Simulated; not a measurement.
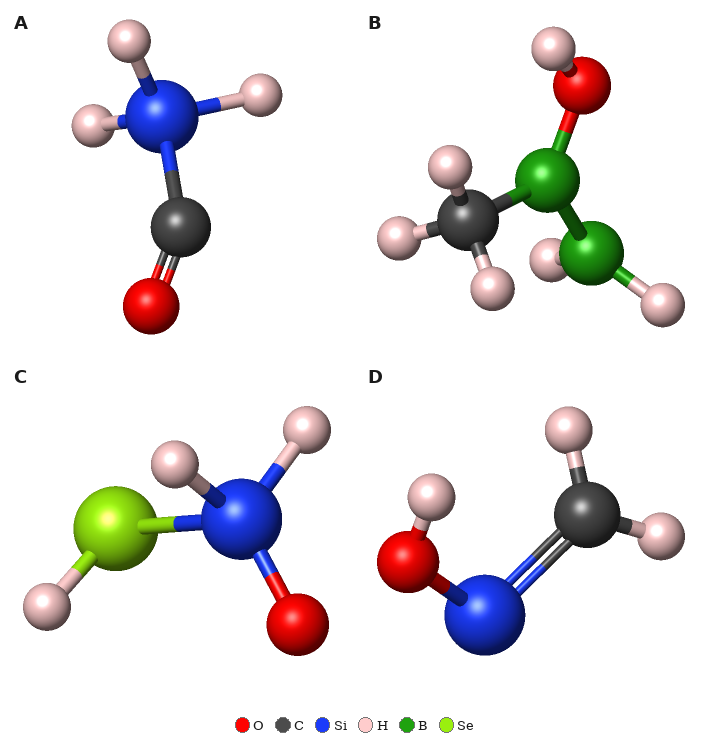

Simulated data, not a measurement (program: the program).

> Match each picture to its SMILES.
(1) [O-][SiH2][SeH]
(2) BB(C)O
(3) C=[Si]O
(4) O=[C][SiH3]

A is (4), B is (2), C is (1), D is (3).

Run times: 4 timed runs behind this (inputs of 6 to 10 atoms) took 11 to 79 s of wall time each, on 2 threads of various Arm Neoverse and Intel Xeon processors. The hosts were shared, so the times are rough. The program was a development build.
